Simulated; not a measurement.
# Ligand exchange: CH3NO + C2H8InN → CH4N2O + C2H7In

Species: CH3NO (formamide) `NC=O`, singlet; C2H8InN `C[CH2][InH][NH2]`, singlet; CH4N2O (urea) `NC(N)=O`, singlet; C2H7In `C[CH2][InH2]`, singlet. The partners trade H for NH2: C–H and In–NH2 bonds give way to C–NH2 and In–H.

Shapes, held fixed at every level: PBE0-D4/def2-TZVP. Flexible molecules stand in one conformer, not always the lowest. Programs: an electronic-structure code. The zero-point and thermal change to 298 K, harmonic and unscaled (PBE0-D4/def2-TZVP), is -5.7 kJ/mol.

| level | kind | ΔH(298 K) (kJ/mol) | less CCSD(T)/def2-TZVPP | core time (sum over the molecules) |
| --- | --- | --- | --- | --- |
| PBE-D4/def2-TZVPP | GGA | +9.3 | -5.2 | 19 s |
| B3LYP-D4/def2-TZVPP | global hybrid | +10.0 | -4.5 | 31 s |
| PBE0-D4/def2-TZVPP | global hybrid | +0.7 | -13.8 | 21 s |
| wB97M-V/def2-TZVPP | range-separated hybrid | +5.4 | -9.1 | 78 s |
| MP2/def2-TZVPP | perturbation theory | +20.8 | +6.3 | – |
| CCSD(T)/def2-SVP | coupled cluster or CI | -3.5 | -18.0 | 33 s |
| CCSD(T)/def2-TZVPP | coupled cluster or CI | +14.5 | 0.0 | 12 min |

The highest level, CCSD(T)/def2-TZVPP, gives ΔH(298 K) = +14.5 kJ/mol; the levels span -3.5 to +20.8. They disagree on the sign: 6 of 7 are positive. The column of differences is taken from that level and isn't an error. No measured value is set beside it here. For atoms past krypton def2 sets carry core potentials with scalar relativity. Outer-core shells of In are correlated in most correlated rows, in sets that cover them unevenly. Core time is wall time times threads, on shared x86 and Arm servers, and rough.

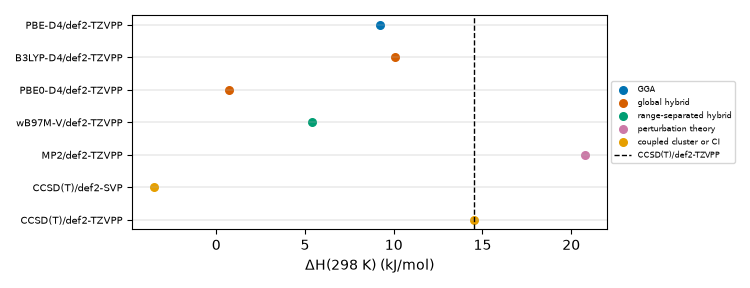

The values of the table, level by level.

Timing: 28 timed runs behind this (inputs of 6 to 12 atoms) took 0.25 to 91 s of wall time each (median 2.3 s), on 4 threads of various AMD EPYC, Arm Neoverse and Intel Xeon processors (where recorded). Among them: PBE-D4/def2-TZVPP single point (4 runs), 0.35 to 1.9 s each; PBE0-D4/def2-TZVP vibrational analysis (4 runs), 7 to 91 s each. The times give a sense of scale, and aren't a controlled comparison. Some hosts were shared with other jobs. The program was a development build.
